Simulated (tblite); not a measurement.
# C4H9Ga: molecular dynamics (part 1 of 2)

The run: molecular dynamics of C4H9Ga, SMILES C=C[CH2][GaH][CH3]. Method and program: GFN2-xTB Langevin dynamics, gas phase (tblite 0.8.0).

It belongs to a series of runs on one base structure; here: constitutional isomer.

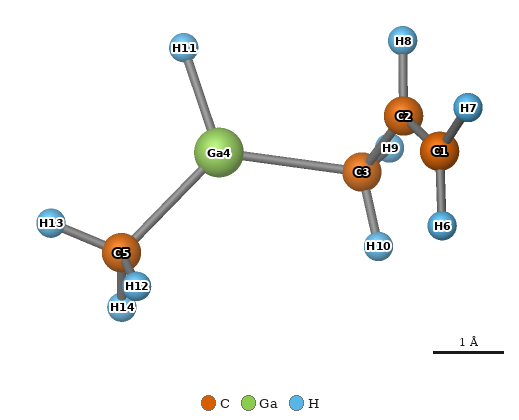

The input geometry (ball-and-stick view, seen at a tilt; atoms are numbered from 1 in the order of the input). Sticks mark near contacts. Bond lengths as drawn: C–C 1.32 to 1.49 Å, C–Ga 2.04 to 2.06 Å, C–H 1.08 to 1.10 Å and Ga–H 1.60 Å.

### The input
```
{"job": {"kind": "md", "xc": "GFN2-xTB", "basis": "xTB", "temperature": 300, "steps": 2000, "every": 50}, "charge": 0, "multiplicity": 1}
C      2.124021    -1.390713     0.323079
C      1.810436    -0.113668     0.164134
C      0.826557     0.404580    -0.826339
Ga    -0.850275     1.009918     0.212180
C     -2.707883     0.182786     0.073803
H      1.682540    -2.161433    -0.289246
H      2.832645    -1.716343     1.065523
H      2.280058     0.638765     0.792028
H      1.257006     1.258222    -1.364907
H      0.558630    -0.370289    -1.554566
H     -0.629302     2.207627     1.252407
H     -2.659999    -0.891945     0.271518
H     -3.403075     0.631070     0.788633
H     -3.122038     0.310951    -0.930413
```

The first line tells a small driver script what to run in tblite; the rest is the geometry in Å.

Launched with:
```bash
OMP_NUM_THREADS=1 python <driver script> task.json out
```

### The program's output
```
t/fs     T/K      E/eV
    0.0   232.4   -388.22455
   25.0   192.8   -388.02456
   50.0   298.3   -387.65672
   75.0   271.0   -387.67176
  100.0   253.0   -387.89259
  125.0   226.7   -387.64153
  150.0   298.3   -387.73242
  175.0   322.1   -387.72877
  200.0   369.0   -387.71249
  225.0   313.4   -387.62260
  250.0   340.7   -387.63517
  275.0   557.5   -387.59370
  300.0   581.9   -387.33207
  325.0   494.8   -387.09301
  350.0   570.5   -387.42994
  375.0   485.2   -387.61428
  400.0   295.3   -387.60392
  425.0   378.7   -387.61989
  450.0   378.9   -387.80602
  475.0   284.3   -387.60165
  500.0   395.7   -387.61907
  525.0   301.5   -387.47406
  550.0   413.9   -387.85387
  575.0   390.8   -387.41032
  600.0   553.3   -387.57166
  625.0   458.0   -387.57983
  650.0   460.6   -387.62095
  675.0   339.4   -387.60715
  700.0   398.9   -387.72617
  725.0   315.2   -387.70249
  750.0   385.4   -387.63810
  775.0   335.5   -387.53180
  800.0   452.6   -387.77605
  825.0   259.3   -387.61249
  850.0   408.6   -387.55540
  875.0   423.3   -387.70975
  900.0   509.1   -387.68302
  925.0   409.1   -387.67202
  950.0   439.0   -387.65500
  975.0   315.9   -387.67754
 1000.0   283.4   -387.83706
```

### Trajectory as extended XYZ (Å, eV, eV/Å), 33 of the 41 frames kept, from step=0 to step=40
```
14
Properties=species:S:1:pos:R:3:forces:R:3 step=0 time_fs=0.0 energy=-388.22455 temperature=232.4
C     2.1240   -1.3907    0.3231   -0.0048   0.0052   0.0022
C     1.8104   -0.1137    0.1641    0.0026   0.0033  -0.0048
C     0.8266    0.4046   -0.8263   -0.0024  -0.0025  -0.0039
Ga   -0.8503    1.0099    0.2122   -0.0018   0.0011   0.0015
C    -2.7079    0.1828    0.0738   -0.0012   0.0054  -0.0004
H     1.6825   -2.1614   -0.2892    0.0019  -0.0024   0.0008
H     2.8326   -1.7163    1.0655    0.0029  -0.0001   0.0018
H     2.2801    0.6388    0.7920    0.0081  -0.0018   0.0033
H     1.2570    1.2582   -1.3649   -0.0042  -0.0001   0.0017
H     0.5586   -0.3703   -1.5546   -0.0024  -0.0022   0.0000
H    -0.6293    2.2076    1.2524    0.0030  -0.0026   0.0014
H    -2.6600   -0.8919    0.2715    0.0012  -0.0059  -0.0043
H    -3.4031    0.6311    0.7886   -0.0051   0.0022   0.0010
H    -3.1220    0.3110   -0.9304    0.0020   0.0004  -0.0003
14
Properties=species:S:1:pos:R:3:forces:R:3 step=1 time_fs=25.0 energy=-388.02456 temperature=192.8
C     2.0631   -1.3918    0.2684   -0.6093  -0.8787  -0.3831
C     1.7602   -0.1255    0.1269   -0.2384   0.3152  -0.3541
C     0.8489    0.4537   -0.8840   -0.4970   0.5526   0.3534
Ga   -0.8526    1.0315    0.2476    0.6231  -0.1043  -0.3880
C    -2.5970    0.0512    0.0411   -0.0922   0.9289  -0.8838
H     1.6651   -2.2214   -0.2867   -0.2807   0.1907  -0.5239
H     2.6593   -1.7322    1.0479    1.1040  -0.2710   1.2053
H     2.2174    0.5781    0.7975    0.2083   0.3777   0.1988
H     1.3761    1.2751   -1.4020   -0.3927  -0.2709  -0.0334
H     0.4270   -0.2937   -1.5665    0.3622   0.0264  -0.1537
H    -0.7916    2.2105    1.2992    0.0646   0.1352   0.1220
H    -2.5776   -0.9921    0.2259    0.0403  -0.9766   0.3338
H    -3.3553    0.5397    0.6296   -0.4031   0.0575   0.5207
H    -2.9319    0.1806   -1.0004    0.1111  -0.0827  -0.0139
14
Properties=species:S:1:pos:R:3:forces:R:3 step=2 time_fs=50.0 energy=-387.65672 temperature=298.3
C     1.9594   -1.3665    0.2721    0.2296  -0.3138   0.6065
C     1.7508   -0.0499    0.1397    0.2052  -1.5656   0.5563
C     0.7212    0.4823   -0.7975    1.5488   1.4368  -0.5197
Ga   -0.8282    1.0540    0.2284   -1.5861  -0.1620   0.3392
C    -2.5134   -0.1198    0.0344   -0.8727   0.6799  -0.6083
H     1.3325   -2.0850   -0.2033   -0.3989  -0.1203  -0.8732
H     2.6591   -1.9526    0.9013   -0.2335   1.3073  -0.1111
H     2.2712    0.6006    0.8357    0.0999   0.3341  -0.4399
H     1.1408    1.4237   -1.2951   -0.2438  -0.9112   0.3167
H     0.4622   -0.2132   -1.5742    0.0236  -0.4928  -0.4086
H    -0.5596    2.1185    1.3220   -0.1065   0.3067   0.2897
H    -2.0812   -1.0247    0.3507    0.6523  -1.4712   0.9485
H    -3.4649    0.0044    0.5685    0.3908   0.3288   0.2599
H    -2.8383   -0.4139   -0.9730    0.2912   0.6432  -0.3559
14
Properties=species:S:1:pos:R:3:forces:R:3 step=4 time_fs=100.0 energy=-387.89259 temperature=253.0
C     1.9576   -1.3109    0.4157   -1.5472   0.4493  -1.3190
C     1.8335   -0.0246    0.0652    0.4795  -0.6723  -0.2095
C     0.8723    0.6046   -0.8700   -1.0807  -0.3366  -0.0581
Ga   -0.8992    1.0551    0.2041    0.4313  -0.2254  -0.4937
C    -2.3258   -0.3562    0.1653   -1.2313  -0.6846  -0.0015
H     1.3564   -2.1488    0.0673   -0.3507   0.5901  -0.3345
H     2.6365   -1.6743    1.0988    1.5696  -0.1150   1.2966
H     2.5852    0.6566    0.4506   -0.1077   0.1019   0.2037
H     1.2347    1.5103   -1.3605    0.2908  -0.1485   0.0157
H     0.4224   -0.0867   -1.6384    0.5927   0.3054   0.5670
H    -1.2923    2.4222    0.9231    0.0433   0.0325   0.0594
H    -2.3406   -0.9365    1.0951    0.1710   0.0943   0.1874
H    -3.3081    0.1651    0.1697    0.2908  -0.0668  -0.0473
H    -2.4188   -1.1445   -0.6174    0.4487   0.6756   0.1338
14
Properties=species:S:1:pos:R:3:forces:R:3 step=5 time_fs=125.0 energy=-387.64153 temperature=226.7
C     1.9473   -1.2377    0.3176   -0.1579  -3.8392   1.4470
C     1.9260   -0.0006   -0.0079   -0.9714   1.9849  -0.1136
C     0.8280    0.6277   -0.7556   -0.2365  -1.3647  -0.9381
Ga   -0.9035    1.0450    0.1812   -0.9262  -0.1238   0.0432
C    -2.3874   -0.4051    0.3406    0.6228  -1.5909   0.9046
H     1.1967   -2.0376    0.2054    0.0818   0.8760  -0.7463
H     2.7218   -1.6386    0.9318    0.7253  -0.0005   0.3010
H     2.6302    0.6627    0.4154    0.9922   0.5650   0.1046
H     1.1472    1.5646   -1.1478    0.3154   0.8936  -0.6434
H     0.6215   -0.0972   -1.5937   -0.1858   0.7320   0.3185
H    -0.9977    2.6454    0.4232   -0.1976  -0.1495   0.1493
H    -2.3188   -0.9566    1.3480    0.2436   0.7468  -0.9903
H    -3.4524   -0.3008    0.2182   -0.3484   0.7063  -0.2064
H    -2.0916   -1.1913   -0.4061    0.0428   0.5640   0.3699
14
Properties=species:S:1:pos:R:3:forces:R:3 step=6 time_fs=150.0 energy=-387.73242 temperature=298.3
C     2.0116   -1.2547    0.3412    1.7853   0.9843   1.3339
C     1.9156    0.0618    0.0959    0.6960   0.1265   0.6597
C     0.8457    0.6746   -0.7984    0.5441  -1.6460   0.6677
Ga   -0.9368    1.0214    0.1096    0.0951   0.3272   0.9550
C    -2.2675   -0.3867    0.5725   -1.4168  -0.9989   1.2917
H     1.2621   -1.8814   -0.0258   -0.7923  -0.9609  -0.5204
H     2.8230   -1.7739    0.9922   -1.4484   1.2703  -1.2197
H     2.6718    0.7892    0.5307   -0.9215  -0.9319  -0.5347
H     1.2263    1.5490   -1.2454    0.5197   1.1982  -0.5911
H     0.6745   -0.0730   -1.5843   -0.2597   0.0638  -0.1274
H    -1.2610    2.4276    0.9145    0.1283  -0.1998  -0.3648
H    -2.5026   -0.7262    1.6421    0.9226   0.5983  -0.9249
H    -3.2646   -0.0060    0.3119   -0.0171   0.1628  -0.4157
H    -2.1524   -1.3272    0.0273    0.1648   0.0060  -0.2093
14
Properties=species:S:1:pos:R:3:forces:R:3 step=8 time_fs=200.0 energy=-387.71249 temperature=369.0
C     2.1608   -1.1884    0.2659   -0.8324  -1.2760   0.6810
C     1.8273    0.0843    0.1695   -0.5040  -0.2613  -1.0794
C     0.9575    0.6570   -0.8432   -0.7539   2.3442   0.0812
Ga   -0.9800    0.9875    0.0444    0.6889   0.4137  -0.2823
C    -2.2425   -0.3523    0.9491   -0.1260   0.0829   0.1830
H     1.6430   -2.0247   -0.2824    0.9824   1.1605   0.3504
H     2.7018   -1.4374    1.1690    0.2059  -0.5131  -0.3053
H     2.1436    0.8080    0.8644    0.7607   0.5841   0.8732
H     1.2443    1.7200   -1.1556   -0.1855  -0.6714   0.8341
H     0.9303    0.2009   -1.7840   -0.1118  -1.4993  -1.1871
H    -1.0659    2.6899   -0.0160   -0.3281  -0.5147   0.1416
H    -1.9966   -0.5529    1.9904    0.1429   0.2733   0.2255
H    -3.2934   -0.0888    0.9037   -0.2672   0.3958   0.0439
H    -2.1871   -1.3152    0.4730    0.3282  -0.5185  -0.5598
14
Properties=species:S:1:pos:R:3:forces:R:3 step=9 time_fs=225.0 energy=-387.62260 temperature=313.4
C     2.3190   -1.0951    0.2353    2.0729   0.2254   2.4160
C     1.8656    0.1223    0.2574   -2.3244   2.5500  -1.0379
C     0.8408    0.7077   -0.7707    1.1711   0.0572  -1.4487
Ga   -1.0204    0.9604    0.0012   -0.2131   0.1351   0.2315
C    -2.0874   -0.3822    1.0567   -1.6309  -1.2109   0.6242
H     1.9896   -1.7439   -0.4826   -0.2485  -1.5646  -1.4963
H     3.1099   -1.3897    0.9908   -1.2048   0.0345  -0.9821
H     1.9900    0.8501    1.0681    0.5492  -0.3450  -0.2548
H     1.1400    1.7324   -1.1841    0.0384  -0.6428   1.0837
H     0.8105    0.1857   -1.8034    0.0527  -0.1871   1.5709
H    -1.7313    2.4340   -0.0890    0.1816  -0.2602  -0.0725
H    -1.7841   -0.5641    2.1202    0.0130   0.3003  -0.7394
H    -3.1819   -0.0802    1.1178    0.9752   0.1628   0.0036
H    -2.2017   -1.4158    0.6195    0.5676   0.7453   0.1018
14
Properties=species:S:1:pos:R:3:forces:R:3 step=10 time_fs=250.0 energy=-387.63517 temperature=340.7
C     2.3683   -1.0299    0.0693   -0.3469   0.2588  -0.3749
C     1.8135    0.1485    0.2966   -0.0361   1.1173  -0.6031
C     0.8658    0.7427   -0.6928    0.6653  -0.0049  -2.0331
Ga   -1.0439    0.9411    0.0238    0.5144   1.0009  -1.1649
C    -2.0153   -0.3792    1.0516   -2.8428  -1.4211   1.7540
H     2.1706   -1.5721   -0.8761    0.1748   0.1792   1.1088
H     3.0035   -1.3753    0.8382    0.7055  -0.8717   0.1324
H     2.1256    0.8379    1.1210   -0.4278  -0.9308  -0.4618
H     1.2930    1.6713   -1.1871   -0.4777  -0.3413   0.9436
H     0.8411    0.0662   -1.6471   -0.2318   0.5072   1.4484
H    -1.7778    2.2618   -0.6868    0.0581  -0.3942   0.3614
H    -1.6939   -0.5551    2.1167    0.0691   0.2907  -0.8039
H    -3.1466   -0.0829    1.1808    1.5941  -0.0062  -0.2169
H    -2.1553   -1.4104    0.6410    0.5816   0.6160  -0.0899
14
Properties=species:S:1:pos:R:3:forces:R:3 step=11 time_fs=275.0 energy=-387.59370 temperature=557.5
C     2.4142   -1.0233    0.0154    0.0490   1.0550  -1.1554
C     1.7926    0.1306    0.2264    0.4794   0.3517  -0.5723
C     0.8897    0.8230   -0.7032    0.4615   1.0741  -1.8397
Ga   -1.0605    0.9425    0.0160   -0.6687  -0.0669  -0.1816
C    -2.0434   -0.4885    1.2194   -0.4129  -0.9200  -1.0733
H     2.4583   -1.4138   -0.9924   -0.4950  -0.6312   0.3789
H     3.1816   -1.2607    0.6829    0.7732  -0.8472   0.7410
H     2.1363    0.7686    1.0237   -0.4323  -0.1796   0.7898
H     1.2879    1.8721   -0.8513   -0.5725  -0.3699   0.6435
H     0.9917    0.4975   -1.7983   -0.4681  -0.4494   1.2868
H    -1.9142    2.2425   -0.6702    0.2530  -0.3755   0.2743
H    -1.4844   -0.5586    2.1506   -0.0328  -0.1675   0.0910
H    -3.1411   -0.5015    1.4204    0.7443   0.6314  -0.0258
H    -1.9240   -1.4646    0.6384    0.3220   0.8950   0.6428
14
Properties=species:S:1:pos:R:3:forces:R:3 step=12 time_fs=300.0 energy=-387.33207 temperature=581.9
C     2.5169   -0.9192   -0.0998    0.3057  -1.1207   3.5528
C     1.8223    0.1656    0.1366   -1.1577   1.6682   0.8763
C     0.9869    0.9261   -0.7949   -0.9880  -0.3758  -0.0928
Ga   -1.1106    0.9108    0.0330    0.5336  -0.0632   0.0104
C    -1.9322   -0.5840    1.3185    1.4046   1.8535  -0.4391
H     2.4294   -1.3349   -1.0340    0.4780  -1.1591  -1.6497
H     2.8950   -1.5053    0.8499   -0.2981   1.0319  -2.3387
H     1.7117    0.5841    1.1349    0.4601  -0.1237   0.2987
H     1.0774    1.9955   -0.8177    0.4759   0.7393   0.3745
H     1.1222    0.5909   -1.8049   -0.1912  -0.3599  -0.7037
H    -2.0208    2.4291   -0.0045    0.4103  -0.5697  -0.1077
H    -1.4323   -0.3862    2.2872   -0.3651  -0.8527  -0.4949
H    -2.9239   -0.2415    1.3218   -1.5645   0.3874   0.4800
H    -1.9170   -1.5246    0.8329    0.4964  -1.0554   0.2339
14
Properties=species:S:1:pos:R:3:forces:R:3 step=14 time_fs=350.0 energy=-387.42994 temperature=570.5
C     2.4072   -0.7753   -0.3291   -1.8123   2.1234  -1.6847
C     1.6869    0.2824    0.0725   -0.2531  -0.3958  -0.4590
C     0.7190    1.0260   -0.7944    0.7234  -0.4860   2.1657
Ga   -1.0505    0.8785    0.1101   -1.8255  -0.3436  -0.1166
C    -1.7538   -0.7446    1.2810   -1.2231   3.5707   0.2798
H     2.3564   -0.9546   -1.4331    0.3881  -0.4728   1.3830
H     2.9623   -1.2689    0.3827    1.2614  -1.1837   0.6321
H     1.6759    0.6490    1.1054    0.2384  -0.3271  -0.0965
H     0.8764    2.0557   -0.6069    0.4112   1.5213  -0.2959
H     0.7509    0.7842   -1.8002    0.1916  -0.3748  -1.9016
H    -2.2553    1.9263   -0.6428    0.5219  -0.3172   0.4287
H    -1.0863   -0.7857    2.0943    0.6943  -0.6109   0.9283
H    -2.7803   -0.4257    1.6369    0.9002  -0.8636  -0.4613
H    -1.6867   -1.4820    0.5625   -0.2165  -1.8399  -0.8021
14
Properties=species:S:1:pos:R:3:forces:R:3 step=15 time_fs=375.0 energy=-387.61428 temperature=485.2
C     2.3408   -0.7627   -0.4237    0.7526   0.0312   1.7135
C     1.6390    0.2567    0.0637   -0.0505   0.7593  -1.9321
C     0.7713    1.1805   -0.7997   -0.0935  -2.3216   0.0588
Ga   -1.0592    0.8623    0.1183   -0.6476  -0.2274   0.3472
C    -1.6623   -0.7583    1.3042   -1.0427   1.0489  -1.7018
H     2.3149   -1.0538   -1.4549   -0.0714  -0.3018   0.0778
H     3.0492   -1.2379    0.3110   -0.7334   0.1375  -1.2509
H     1.8694    0.6864    1.0135   -0.1142  -0.1919   0.7457
H     1.1520    2.1534   -0.5811    0.0822   0.8421  -0.7124
H     0.7255    0.7731   -1.8761    0.3274   1.0962   1.3083
H    -2.4803    1.7543   -0.0468    0.4853  -0.0250  -0.1125
H    -1.0679   -1.1011    2.0984    0.7875  -0.5539   0.8245
H    -2.6148   -0.3169    1.7176    0.5173  -0.8403  -0.4464
H    -1.8308   -1.5639    0.5291   -0.1991   0.5467   1.0803
14
Properties=species:S:1:pos:R:3:forces:R:3 step=16 time_fs=400.0 energy=-387.60392 temperature=295.3
C     2.2433   -0.7344   -0.4846    1.2597  -1.4362   1.6246
C     1.7700    0.3956   -0.0087   -1.8096   0.8275  -0.2192
C     0.7313    1.2504   -0.7883    1.2061  -2.2236  -0.1233
Ga   -1.0581    0.8176    0.1469    0.0405   0.3369  -0.2395
C    -1.6772   -0.7348    1.2595   -0.4065  -1.3724  -1.6489
H     2.1498   -1.1202   -1.4674   -0.1621   0.0659  -0.5845
H     2.8215   -1.4085    0.2215   -0.5258   0.8424  -1.0182
H     1.8959    0.5820    1.0676    0.0716   0.3435  -0.4994
H     0.9019    2.3212   -0.6218    0.1261  -0.1800  -0.7436
H     0.7574    0.7761   -1.8705   -0.0353   1.6301   1.6026
H    -2.0291    2.0702    0.0630   -0.2117   0.1637  -0.0152
H    -0.8420   -1.0071    1.8666    0.5943  -0.3683   0.5944
H    -2.5129   -0.4568    1.9051   -0.1495  -0.3904  -0.2355
H    -1.8779   -1.6832    0.5564    0.0022   1.7611   1.5057
14
Properties=species:S:1:pos:R:3:forces:R:3 step=18 time_fs=450.0 energy=-387.80602 temperature=378.9
C     2.1894   -0.9060   -0.4221   -0.4751   1.2746  -0.8544
C     1.8499    0.3887   -0.1525    1.5479  -1.2865   1.1293
C     0.7774    1.2269   -0.6762   -0.2197   0.3598  -0.8191
Ga   -1.0772    0.8625    0.1701    0.1062   0.0913  -0.1723
C    -1.6469   -0.7543    1.1543    0.8555  -0.6340   1.5116
H     1.9164   -1.4576   -1.3388   -0.6107   0.5715   0.6492
H     2.9092   -1.4873    0.1208    0.3390   0.4689   0.3265
H     2.4498    0.9302    0.6240   -0.5649  -0.8378  -0.2120
H     0.9587    2.3309   -0.4977    0.0280  -0.9950  -0.6213
H     0.6307    0.9419   -1.7452   -0.0820   0.6829   0.3264
H    -2.2942    1.8061   -0.2208    0.0235   0.2602  -0.0790
H    -0.7958   -1.2929    1.6634   -0.4697   0.4910  -0.4020
H    -2.4056   -0.6168    1.9321   -0.0368   0.1915  -0.0798
H    -2.0417   -1.4624    0.4640   -0.4413  -0.6384  -0.7031
14
Properties=species:S:1:pos:R:3:forces:R:3 step=19 time_fs=475.0 energy=-387.60165 temperature=284.3
C     2.1712   -0.9110   -0.4174    0.2576   0.9556   0.1921
C     1.9044    0.4133   -0.1073    2.7979  -3.1047   0.4801
C     0.8826    1.1867   -0.6682   -2.2567   2.0162  -0.5929
Ga   -1.1030    0.8700    0.1604    1.1054  -0.0634  -0.2992
C    -1.6784   -0.7865    1.1774    1.9431   0.6180   1.8852
H     1.5108   -1.4942   -1.1254    0.7352   0.9298   0.8674
H     3.1029   -1.4877   -0.0926   -1.5830   1.1095  -0.1978
H     2.5448    1.0075    0.5710   -0.0205  -0.8783  -0.1777
H     1.0941    2.3154   -0.6900   -0.2970  -1.3359   0.0794
H     0.6509    0.8575   -1.6797   -0.1128   0.0732  -0.3886
H    -1.9160    2.0221   -0.5294   -0.5260   0.2328  -0.0093
H    -0.7261   -1.2533    1.6248   -0.8984   0.6269  -0.6116
H    -2.3167   -0.5953    2.0402   -0.2188   0.1216  -0.0220
H    -2.1040   -1.5196    0.5818   -0.9261  -1.3015  -1.2051
14
Properties=species:S:1:pos:R:3:forces:R:3 step=20 time_fs=500.0 energy=-387.61907 temperature=395.7
C     2.1192   -0.9146   -0.4740   -0.5491   0.0545   0.5526
C     2.0303    0.3713   -0.1094   -1.0575  -1.3866  -0.8703
C     0.8600    1.0956   -0.5813   -1.3696   2.1693  -0.0572
Ga   -1.0883    0.9022    0.1360    0.2768  -1.6134   1.1512
C    -1.7131   -0.8151    1.2270    1.4608   0.3926   1.2193
H     1.2504   -1.3615   -0.9663    0.2497   0.3767  -0.1898
H     2.8132   -1.6826   -0.2051    0.6618   0.3493   0.2448
H     2.6220    1.0039    0.4858    1.2618  -0.1147   0.6102
H     0.9413    2.2218   -0.5316    0.3568  -0.6312   0.0488
H     0.5815    0.9174   -1.6091    0.2367  -0.3662  -0.7364
H    -2.2192    1.9303   -0.0700   -0.2595   0.5498  -0.2696
H    -0.8150   -1.4234    1.5852   -0.7819   0.6368  -0.6657
H    -2.2458   -0.5912    2.1783    0.0254   0.0904  -0.6573
H    -2.3209   -1.4484    0.6234   -0.5120  -0.5072  -0.3806
```

The tblite run behind this (14 atoms in its input) took 29 s on one thread (processor not recorded).
